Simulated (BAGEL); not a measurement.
# GeSe (Germanium monoselenide) at 3 levels

Wanted: a comparison of 3 runs (HF/6-31G*, HF/aug-cc-pVTZ, CASPT2(10,8)/6-31G*) of GeSe (Germanium monoselenide). 

The results are computed with BAGEL 1.2.2.

7 further runs of the same task are left out: 1 that didn't finish, 6 set aside as unsound or not needed.

**1. The system as given**

GeSe has 2 atoms, charge 0, and is taken as a singlet. SMILES: `[Ge-]#[Se+]`. The Ge1–Se2 distance was set to 2.455 Å, away from the relaxed value.

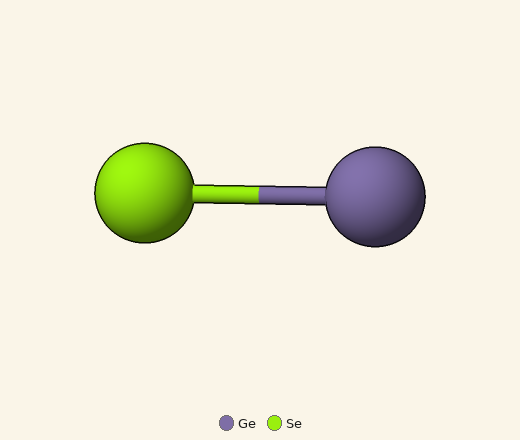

Viewed from a chosen angle; germanium purple, selenium green.

**2. A single-point energy at HF/6-31G(d) (density fitting with qzvpp-jkfit, spherical functions) (run 1)**

job.json

```json
{ "bagel": [

{
  "title": "molecule",
  "basis": "6-31gs.json",
  "df_basis": "qzvpp-jkfit",
  "angstrom": "true",
  "geometry": [
    { "atom": "Ge", "xyz": [    0.000000,    0.000000,   -0.320171 ] },
    { "atom": "Se", "xyz": [    0.000000,    0.000000,    2.134629 ] }
  ]
},
{
  "title": "hf"
},
{
  "title": "print",
  "file": "orbitals.molden",
  "orbitals": "true"
}

]}
```

The basis set 6-31G* is read from a file made from the Basis Set Exchange's data (not shown).

Command:

```bash
BAGEL_NUM_THREADS=1 BAGEL job.json > job.out
```

The program printed:

```text
* using 1 threads per process

  ===============================================================
  ===============================================================

  *** Geometry ***

  { "atom" : "Ge", "xyz" : [      0.000000,      0.000000,     -0.605036 ] },
  { "atom" : "Se", "xyz" : [      0.000000,      0.000000,      4.033864 ] },

  Number of auxiliary basis functions:      532

  Since a DF basis is specified, we compute 2- and 3-index integrals:
    o Being stored without compression. Storage requirement is 0.017 GB

  Number of basis functions:       64
  Number of electrons      :       66

    * METHOD: MOLECULE                             0.25

  *** RHF ***

  === Nuclear Repulsion ===
   234.5383759202

      * DIIS with orbital gradients will be used.

  === RHF iteration (6-31gs.json) ===
      0      -4474.42379581          0.01548912           0.08
      1      -4474.13053952          0.03147972           0.08
      2      -4474.61825533          0.00247283           0.08
      3      -4474.62162706          0.00087528           0.08
      4      -4474.62229738          0.00028832           0.08
      5      -4474.62244376          0.00016002           0.08
      6      -4474.62250138          0.00007912           0.08
      7      -4474.62251901          0.00003840           0.08
      8      -4474.62252294          0.00000518           0.08
      9      -4474.62252296          0.00000070           0.08
     10      -4474.62252296          0.00000038           0.08
     11      -4474.62252296          0.00000008           0.08
     12      -4474.62252296          0.00000002           0.08
     13      -4474.62252296          0.00000001           0.08
    * SCF iteration converged.

    * Permanent dipole moment:
           (    0.000000,    -0.000000,     1.736952) a.u.

    * METHOD: HF                                   1.35

    * METHOD: PRINT                                0.01

  ===============================================================
```

Wall time 1.8 s (1 thread of Arm Neoverse V2, shared host).

**3. A single-point energy at HF/aug-cc-pVTZ (density fitting with qzvpp-jkfit) (run 2)**

job.json

```json
{ "bagel": [

{
  "title": "molecule",
  "basis": "aug-cc-pvtz.json",
  "df_basis": "qzvpp-jkfit",
  "angstrom": true,
  "geometry": [
    { "atom": "Ge", "xyz": [       0.000000,       0.000000,      -0.320171 ] },
    { "atom": "Se", "xyz": [       0.000000,       0.000000,       2.134629 ] }
  ]
},

{
  "title": "hf"
},

{
  "title": "print",
  "file": "orbitals.molden",
  "orbitals": true
}

]}
```

The basis set aug-cc-pVTZ is read from a file made from the Basis Set Exchange's data (not shown).

Command:

```bash
BAGEL_NUM_THREADS=1 BAGEL job.json > job.out
```

The program printed:

```text
* using 1 threads per process

  ===============================================================
  ===============================================================

  *** Geometry ***

  { "atom" : "Ge", "xyz" : [      0.000000,      0.000000,     -0.605036 ] },
  { "atom" : "Se", "xyz" : [      0.000000,      0.000000,      4.033864 ] },

  Number of auxiliary basis functions:      532

  Since a DF basis is specified, we compute 2- and 3-index integrals:
    o Being stored without compression. Storage requirement is 0.059 GB

  Number of basis functions:      118
  Number of electrons      :       66

    * METHOD: MOLECULE                             0.40

  *** RHF ***

  === Nuclear Repulsion ===
   234.5383759202

      * DIIS with orbital gradients will be used.

  === RHF iteration (aug-cc-pvtz.json) ===
      0      -4475.11841782          0.01313706           0.17
      1      -4474.95840715          0.02359635           0.16
      2      -4475.29512272          0.00183413           0.16
      3      -4475.29892712          0.00062092           0.16
      4      -4475.29962292          0.00026392           0.16
      5      -4475.29979353          0.00013942           0.16
      6      -4475.29986046          0.00005233           0.16
      7      -4475.29986950          0.00001467           0.16
      8      -4475.29986980          0.00000471           0.16
      9      -4475.29986981          0.00000097           0.17
     10      -4475.29986981          0.00000028           0.17
     11      -4475.29986981          0.00000013           0.17
     12      -4475.29986981          0.00000003           0.17
     13      -4475.29986981          0.00000001           0.17
     14      -4475.29986981          0.00000001           0.17
    * SCF iteration converged.

    * Permanent dipole moment:
           (    0.000000,    -0.000000,     1.722239) a.u.

    * METHOD: HF                                   2.94

    * METHOD: PRINT                                0.02

  ===============================================================
```

It took 3.6 s on 1 thread of Arm Neoverse V2, shared host; peak memory 0.19 GiB.

**4. The energy at CASPT2(10,8)/6-31G(d) (density fitting with qzvpp-jkfit, spherical functions) (run 3)**

input.json

```json
{ "bagel": [

{
  "title": "molecule",
  "basis": "6-31gs.json",
  "df_basis": "qzvpp-jkfit",
  "angstrom": "true",
  "geometry": [
    { "atom": "Ge", "xyz": [       0.000000,       0.000000,      -0.320171 ] },
    { "atom": "Se", "xyz": [       0.000000,       0.000000,       2.134629 ] }
  ]
},

{
  "title": "hf"
},

{
  "title": "casscf",
  "nstate": 1,
  "nact": 8,
  "nclosed": 28,
  "maxiter": 200,
  "natocc": "true"
},

{
  "title": "print",
  "file": "orbitals.molden",
  "orbitals": "true"
},

{
  "title": "smith",
  "method": "caspt2",
  "ms": "true",
  "xms": "true",
  "sssr": "true",
  "shift": 0.0,
  "ncore": 18
}

]}
```

The basis set 6-31G* is read from a file made from the Basis Set Exchange's data (not shown).

Command:

```bash
BAGEL_NUM_THREADS=1 BAGEL input.json > input.out
```

The program printed:

```text
* using 1 threads per process

  ===============================================================
  ===============================================================

  *** Geometry ***

  { "atom" : "Ge", "xyz" : [      0.000000,      0.000000,     -0.605036 ] },
  { "atom" : "Se", "xyz" : [      0.000000,      0.000000,      4.033864 ] },

  Number of auxiliary basis functions:      532

  Since a DF basis is specified, we compute 2- and 3-index integrals:
    o Being stored without compression. Storage requirement is 0.017 GB

  Number of basis functions:       64
  Number of electrons      :       66

    * METHOD: MOLECULE                             0.25

  *** RHF ***

  === Nuclear Repulsion ===
   234.5383759202

      * DIIS with orbital gradients will be used.

[... 6 lines left out ...]
    * SCF iteration converged.
[... 1 line left out ...]
    * Permanent dipole moment:
[... 22 lines left out ...]
    * Second-order optimization converged. *
[... 11 lines left out ...]
     * ci vector, state   0, <S^2> = 0.0000
[... 8 lines left out ...]
       22ab2.ab    -0.0652796883
       22ba2.ba    -0.0652796883
       2.222.2.    -0.0637730885
       2.2222..    -0.0637730885
       222aabb.     0.0555392957
       222bbaa.     0.0555392957

    * METHOD: CASSCF                               5.38

    * METHOD: PRINT                                0.01

  === SMITH program ===

    * freezing 18 orbitals

    * Approximate memory requirement for SMITH calulation per MPI process:
      o Storage requirement for T-amplitude, lambda, and residual is 0.00 GB
      o Storage requirement for MO integrals is 0.00 GB
    * Calculating and saving rdm4f

    * Zeroth order energy : state  0       -4.7338124727

    * CASPT2 iteration is performed using redundant basis

      ---- iteration ----

        0    -0.43300150     0.00303183      0.09
        1    -0.43343866     0.00020693      0.09
        2    -0.43344251     0.00001592      0.09
        3    -0.43344254     0.00000187      0.09
        4    -0.43344254     0.00000015      0.09

      -------------------

    * CASPT2 energy : state  0    -4475.1430143030
        reference weight              0.9085263698

    * METHOD: SMITH                                1.43

  ===============================================================
```

It took 8.7 s on 1 thread of Arm Neoverse V2, shared host; peak memory 0.23 GiB.

**5. All runs side by side**

```tsv
run	level	iteration cap	active rule	energy (Eh)	dipole moment (D)	HOMO energy (eV)	LUMO energy (eV)	wall time
1	HF/6-31G* (density fitting with qzvpp-jkfit, spherical functions)	–	–	-4474.622523	4.41	-8.78	-0.49	1.8 s
2	HF/aug-cc-pVTZ (density fitting with qzvpp-jkfit)	–	–	-4475.299870	4.38	-8.80	-0.56	3.6 s
3	CASPT2(10,8)/6-31G* (density fitting with qzvpp-jkfit, spherical functions)	200	valence	-4475.143014	–	–	–	8.7 s
```

**6. Outcome**

| quantity | value |
| --- | --- |
| run 3: total energy | -4475.14301 Eh |

All runs together took 14 s, the longest 8.7 s.
